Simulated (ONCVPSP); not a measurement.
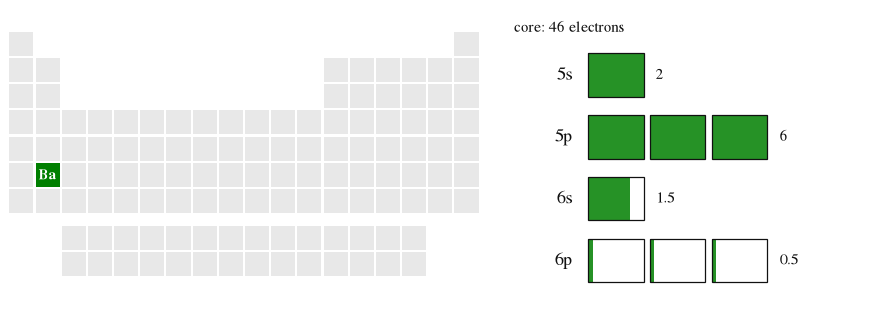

Left, the place of barium in the periodic table; right, the valence shells of the reference configuration: a box for each of the 2l + 1 orbitals, shaded by the share of the shell that is filled, with the electron count at the right. The shells are those of the unaltered input.

Pseudopotential generation, with input and output: Ba

System: barium (Ba, Z = 56), core [Kr] 4d10, reference valence 5s2 5p6 6s1.5 6p0.5, valence charge 10. (This line and the method describe the unaltered input from which the odd one was made.)
Method: ONCV potential, PBEsol, scalar-relativistic, made with ONCVPSP 4.0.1.

Input file:
```
# ATOM AND REFERENCE CONFIGURATION
# atsym  z   nc   nv     iexc    psfile
  Ba 56.00    9    4  -116133      upf
#
#   n    l    f
    1    0    2.00
    2    0    2.00
    2    1    6.00
    3    0    2.00
    3    1    6.00
    3    2   10.00
    4    0    2.00
    4    1    6.00
    4    2   10.00
    5    0    2.00
    5    1    6.00
    6    0    1.50
    6    1    0.50
#
# PSEUDOPOTENTIAL AND OPTIMIZATION
# lmax
    2
#
#   l,   rc,      ep,       ncon, nbas, qcut
    0    2.75    0.00    3    7    4.90
    1    2.80    0.00    5    8    5.30
    2    3.05    0.03    4    9    2.70
#
# LOCAL POTENTIAL
# lloc, lpopt,  rc(5),   dvloc0
    3    5    1.95    0.00
#
# VANDERBILT-KLEINMAN-BYLANDER PROJECTORs
# l, nproj, debl
    0    2    0.90
    1    2    1.00
    2    2    3.30
#
# MODEL CORE CHARGE
# icmod, fcfact, rcfact
    2    0.55    0.90
#
# LOG DERIVATIVE ANALYSIS
# epsh1, epsh2, depsh
   -3.00    5.00    0.02
#
# OUTPUT GRID
# rlmax, drl
    6.00    0.01
#
# TEST CONFIGURATIONS
# ncnf
    4
# nvcnf
#   n    l    f
    4
    5    0    2.00
    5    1    6.00
    6    0    2.00
    6    1    0.00
#
    4
    5    0    2.00
    5    1    6.00
    6    0    1.00
    6    1    0.00
#
    4
    5    0    2.00
    5    1    6.00
    6    0    0.00
    6    1    0.00
#
    5
    5    0    2.00
    5    1    6.00
    6    0    1.50
    6    1    0.00
    5    2    0.50
#
```

Run as:
```bash
oncvpsp.x < Ba.dat > Ba.out
```

Log (extracts):
```
ONCVPSP  (Optimized Norm-Conservinng Vanderbilt PSeudopotential)
scalar-relativistic version 4.0.1

ONCVPSP  (Optimized Norm-Conservinng Vanderbilt PSeudopotential)
scalar-relativistic version 4.0.1 03/01/2019

While it is not required under the terms of the GNU GPL, it is
suggested that you cite D. R. Hamann, Phys. Rev. B 88, 085117 (2013)
in any publication utilizing these pseudopotentials.

test_data: must have 0 <= lloc <= lmax or lloc == 4
ERROR: test_data found   1 ERROR; stopping
```

Outcome:

- outcome: refused by the program
- hardware: 1 CPU thread, shared host

Diagnosis:

This input holds a deliberate fault: lloc set to 3. The generator stopped with the message “test_data: must have 0 <= lloc <= lmax or lloc == 4”.

Timing: the ONCVPSP run behind this lasted 0.01 s of wall time on one thread (processor not recorded).
